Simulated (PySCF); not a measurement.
# C$_{5}$H$_{13}$AsOSi: what the fields show

```xyz
21

O     2.9547    1.0290    0.9330
C     2.4159   -0.0803    0.2484
C     0.8988    0.0324    0.3435
C     0.2277   -1.0427   -0.5090
C    -1.2411   -1.3046   -0.1732
C    -2.1927   -0.2329   -0.6978
Si   -1.8541    1.4743    0.0844
As    0.4223    1.9308   -0.0814
H     3.9148    1.0077    0.8816
H     2.7716   -1.0204    0.6987
H     2.7217   -0.0693   -0.8092
H     0.6310   -0.1232    1.3962
H     0.7790   -1.9802   -0.3671
H     0.3148   -0.7779   -1.5695
H    -1.3509   -1.3921    0.9116
H    -1.5213   -2.2714   -0.6050
H    -2.0875   -0.1693   -1.7835
H    -3.2183   -0.5498   -0.5042
H    -2.2702    1.4028    1.4997
H    -2.7317    2.4514   -0.5787
H     0.4065    1.7028   -1.5815
```

Geometry: GFN2-xTB.

Computed with KT2/6-31G*, SCF density, gas phase, non-relativistic (PySCF).

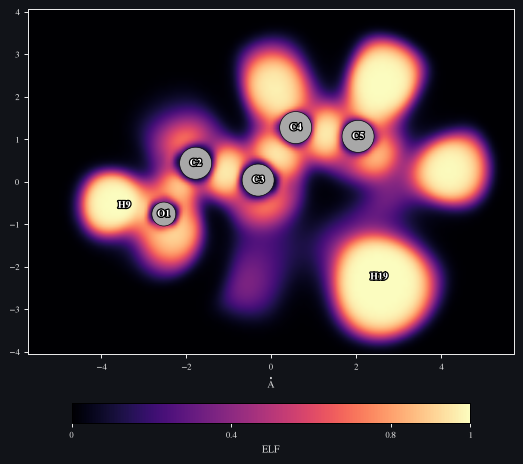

Figure 1. Electron localisation function on the plane of atoms C2, O1 and H9. Grey discs cover the atomic cores.

Q: Interpret the plot.

A:
- Atoms in the plane: O, C and H.
- C–O (1.41 Å): the ELF peaks at about 0.85 between the atoms (a shared but strongly polarised pair).
- C–C (1.52 Å): the ELF peaks at about 0.95 between the atoms, as expected for localised, covalent bonding.
- O–H (0.96 Å): the ELF climbs to about 1 towards the hydrogen, as it does in any bond to H: a covalent bond by its length.
- The ELF also peaks beside O1, away from the bonds: lone-pair regions.

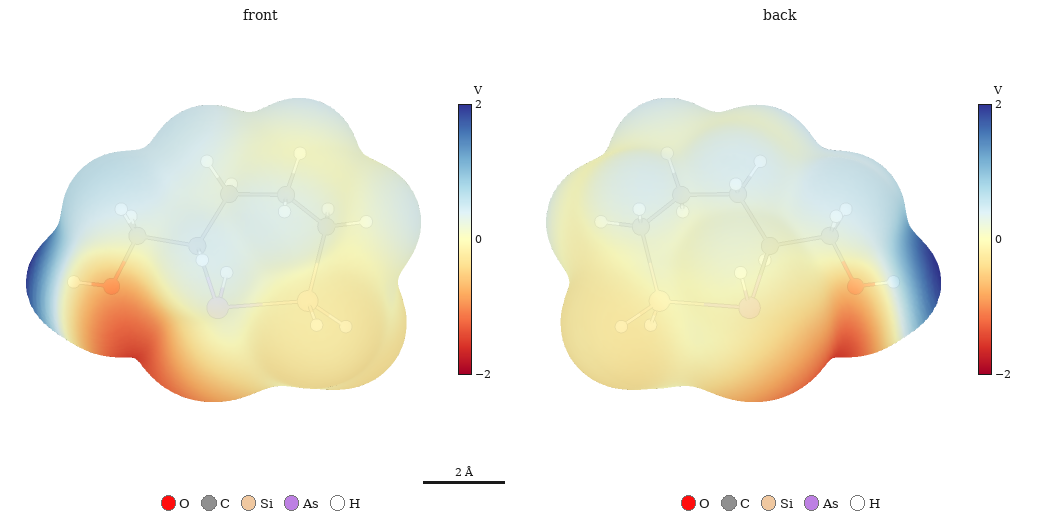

Figure 2. The molecular electrostatic potential painted on the density surface at 0.001 e/bohr³, seen from the front and from behind; red is negative and blue positive.

Q: Describe the electrostatic potential map.

A: The most negative region (about −1.5 V) lies over O1 and As8, the most positive (about +1.9 V) over H9.

Timing: the KT2/6-31G* NMR shielding run behind this (21 atoms in its input) needed 63 s (wall time) on one thread of Arm Neoverse V1, with a peak memory of 0.73 GiB. The host was shared with other jobs.
